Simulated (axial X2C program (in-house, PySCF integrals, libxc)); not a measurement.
# AsSi⁺: relativistic diatomic calculation

AsSi⁺, single determinant with M_S = 1 and |Λ| = 1 (not the lowest found). Computed at this level: PBE0, spin-free X2C-1e, As dyall-cv3z, Si dyall-v3z (cores contracted) (axial X2C program (in-house, PySCF integrals, libxc)).

### Input
```
{"zs": [33, 14], "q": 1, "bas": ["dyall-cv3z", "dyall-v3z"], "levels": ["PBE0", "HF", "LDA"], "cc": true, "r0": 2.37, "thr": -2.0, "nmax": 90, "npts": 10, "nst": 2, "ntry": 6}
```

The line is the task of a batch: nuclear charges, charge, bases, the levels to run, a first guess of the distance and further settings. This report covers PBE0 without spin-orbit coupling. The log is that of the reference distance 2.331 Å.

Hardware: 1 CPU thread, shared host.

The run was one of a batch that the task file lists, launched with:
```bash
python <driver script> task.json out
```

### Output
```
spin-free X2C-1e  PBE0
basis functions 149  fitting functions 888  grid points 5081
iter        total energy     max residual
   1      -2549.579290032     1.36e+00
   2      -2550.166985147     1.04e-02
   3      -2550.167178356     8.16e-03
   4      -2550.167996702     2.98e-03
   5      -2550.168046054     2.85e-03
   6      -2550.168156225     7.28e-04
   7      -2550.168167679     3.45e-04
   8      -2550.168171982     1.77e-04
   9      -2550.168181121     1.03e-04
  10      -2550.168184428     2.37e-05
  11      -2550.168184455     2.83e-06
  12      -2550.168184455     7.33e-07
converged
one-electron -3745.23903672  Coulomb 1194.80311972  exact exchange -25.67577367  xc functional -78.93846353  nuclear repulsion 104.88196973
```

### The points of the curve

```
R (Å)   E (hartree)  dipole (D; origin at the first atom, positive when the second is positive)  highest filled (eV)  lowest empty (eV)
2.028  −2550.165449                                                                        5.80               −13.25             −11.23
2.121  −2550.172689                                                                        6.10               −12.96             −11.06
2.191  −2550.173620                                                                        6.34               −12.76             −11.05
2.261  −2550.171842                                                                        6.58               −12.57             −11.03
2.331  −2550.168184                                                                        6.82               −12.39             −10.99
2.413  −2550.162565                                                                        7.07               −12.21             −10.92
2.494  −2550.156541                                                                        7.26               −12.09             −10.84
2.599  −2550.149168                                                                        7.51               −11.99             −10.71
2.727  −2550.141168                                                                        7.86               −11.90             −10.55
```

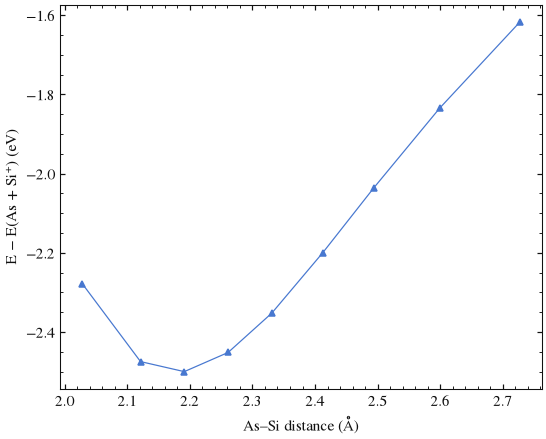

Fig. 1: Energy at 9 bond lengths, for one set of occupations held fixed; the line joins the points. A polynomial of degree 6 through 8 points gives rₑ = 2.177 Å, ωₑ = 460.5 cm⁻¹, ωₑxₑ = 1.9 cm⁻¹ and Bₑ = 0.1746 cm⁻¹. The minimum lies 2.50 eV below As + Si⁺, each computed as one determinant at the same level.

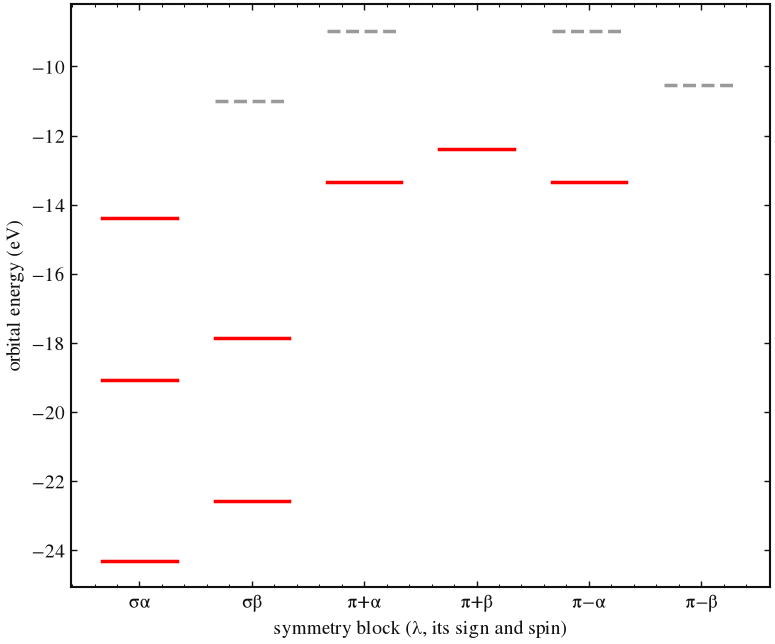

Fig. 2: Orbital energies near the frontier at 2.33 Å, filled (solid) and empty (dashed); a label such as π−α means λ = −1 and α spin. The highest filled orbital (π+β; 50 % As p, 44 % Si p) lies at −12.39 eV, the lowest empty one (σβ; 44 % As p, 43 % Si p) at −10.99 eV.

### Summary

- outcome: converged
- bond length rₑ: 2.177 Å
- ωₑ: 460.5 cm⁻¹
- energy at the minimum: −2550.17367 hartree
- depth below the fragments: 2.50 eV
- largest ⟨S²⟩ along the curve: 2.65
- wall time: 3.6 s

### Remarks

⟨S²⟩ reaches 2.65 where a pure state of this multiplicity has 2.00, so the determinant is spin-contaminated. Limits: 9 of the 10 points asked for were kept.
